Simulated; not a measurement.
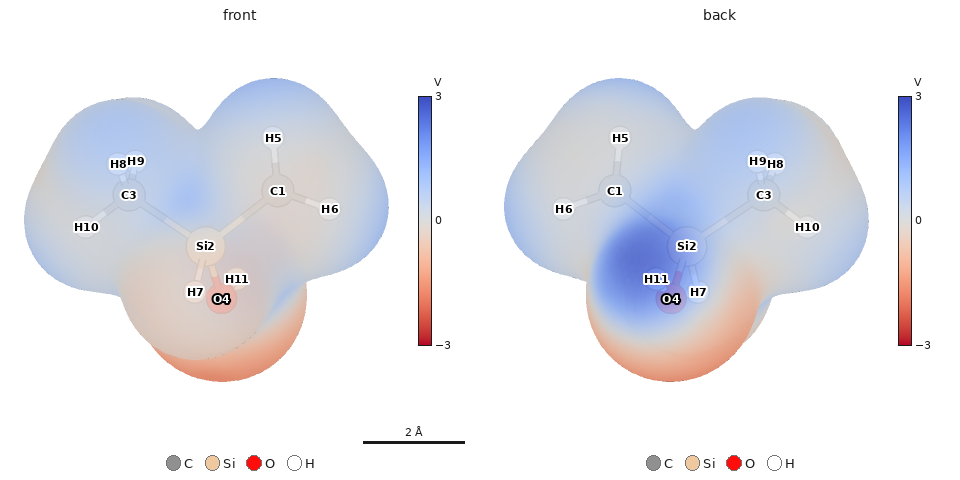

C2H7OSi (doublet). The electrostatic potential painted on the density surface at 0.002 e/bohr³, seen from the front and from behind; the colour scale runs from red (negative) to blue (positive).

Geometry: PBE0-D4/def2-TZVP.

The calculation used UKS PBE0-D4/def2-TZVPP.

```xyz
11

C    -1.2255    1.1264    0.3935
Si   -0.1242    0.0252   -0.5938
C     1.4120   -0.3645    0.3884
O    -0.9303   -1.3388   -1.0696
H    -0.8967    1.6539    1.2846
H    -2.2524    1.3341    0.1051
H     0.2468    0.6760   -1.8789
H     1.9604    0.5529    0.6209
H     1.1701   -0.8582    1.3335
H     2.0765   -1.0209   -0.1781
H    -1.3715   -1.8432   -0.3850
```

> Describe the electrostatic potential map.

The most negative region (about −1.5 V) lies over O4, the most positive (about +2.5 V) over H11. O4 is a likely acceptor of a hydrogen bond.

The PBE0-D4/def2-TZVPP single point behind this (11 atoms in its input) took 4.2 s on 4 threads of Arm Neoverse V1. The command was `dft run in.yaml --threads 4 --pin off --events-out ev --progress --plain --max-ram 10444MiB`. The host was shared, and the program was a development build.
